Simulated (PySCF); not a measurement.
## Two runs on HF

System: HF.
Method of run A: RKS PBE0-D4/def2-TZVPP, density fitting (PySCF 2.14.0).

The geometry comes from this level: PBE0-D4/def2-TZVP. Text and figures count atoms from 1; the logs count them from 0 in places.

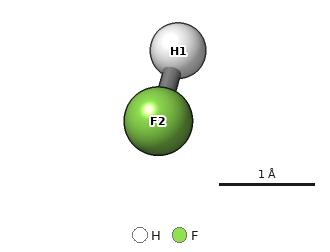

Figure 1. The structure as given in the input (ball-and-stick view, seen at an oblique angle; atoms are numbered from 1 in the order of the input). Bond lengths as drawn: F–H 0.92 Å.

**Input, run A**
```python
import json, numpy as np
from pyscf import gto, scf, dft, mp, cc
EV, BOHR = 27.211386245988, 0.529177210903
mol = gto.M(atom="""
H -0.605694 -0.568499 1.344042
F -1.159867 -0.803185 2.039945
""", basis="def2-tzvpp", charge=0, spin=0, max_memory=8670, verbose=0)
def mean_field(mol, dm=None):
    mf = dft.RKS(mol, xc="pbe0").density_fit()
    mf.conv_tol = 1e-9; mf.grids.level = 4
    mf.kernel(dm0=dm)
    if not mf.converged: mf = mf.newton().run(mf.mo_coeff, mf.mo_occ)
    assert mf.converged
    return mf
def d4(mol):
    from pyscf.dispersion.dftd4 import DFTD4Dispersion
    real = gto.M(atom=[(mol.atom_pure_symbol(i), mol.atom_coord(i)) for i in range(2)], unit='B', charge=mol.charge, spin=None, basis='def2-svp', verbose=0)
    r = DFTD4Dispersion(real, xc="pbe0", atm=True).get_dispersion(grad=True); return r["energy"], r["gradient"]
def energy_and_gradient(mol, dm=None):
    mf = mean_field(mol, dm); e, g = d4(mol)
    return mf, (mf.e_tot + e) * EV, (mf.nuc_grad_method().kernel()[:2] + g) * EV / BOHR
out = {}
mf = mean_field(mol); e = d4(mol)[0]
out.update(energy=(mf.e_tot + e) * EV, converged=True, dispersion=e * EV)
out['s2'] = mf.spin_square()[0]; out['nelec'] = mol.nelec
print(f"Total energy {out['energy']:.6f} eV, <S^2> {out['s2']:.4f}")
json.dump(out, open("out.json", "w"), default=float)
```

Command:
```bash
OMP_NUM_THREADS=4 python run.py
```

Hardware: 4 threads of Arm Neoverse V2, 23 GiB of memory available, shared host.

**Output (run A)**
```
Total energy -2731.863386 eV, <S^2> 0.0000
```

The input of run B differs as follows (lines with − go, lines with + come):
```diff
-    mf = dft.RKS(mol, xc="pbe0").density_fit()
+    mf = dft.RKS(mol, xc="pbe").density_fit()
-    r = DFTD4Dispersion(real, xc="pbe0", atm=True).get_dispersion(grad=True); return r["energy"], r["gradient"]
+    r = DFTD4Dispersion(real, xc="pbe", atm=True).get_dispersion(grad=True); return r["energy"], r["gradient"]
```

Predict how the results change.

The total energies belong to different models, so their difference says nothing on which is more stable or more accurate. The functional changes from PBE0 to PBE.

**Output (run B)**
```
Total energy -2731.847357 eV, <S^2> 0.0000
```

**The two runs side by side**

| quantity | run A | run B |
| --- | --- | --- |
| outcome | converged | converged |
| total energy (hartree) | −100.394128 | −100.393539 |
| basis functions | 45 | 45 |
| wall time (shared host) | 0.8 s | 0.8 s |
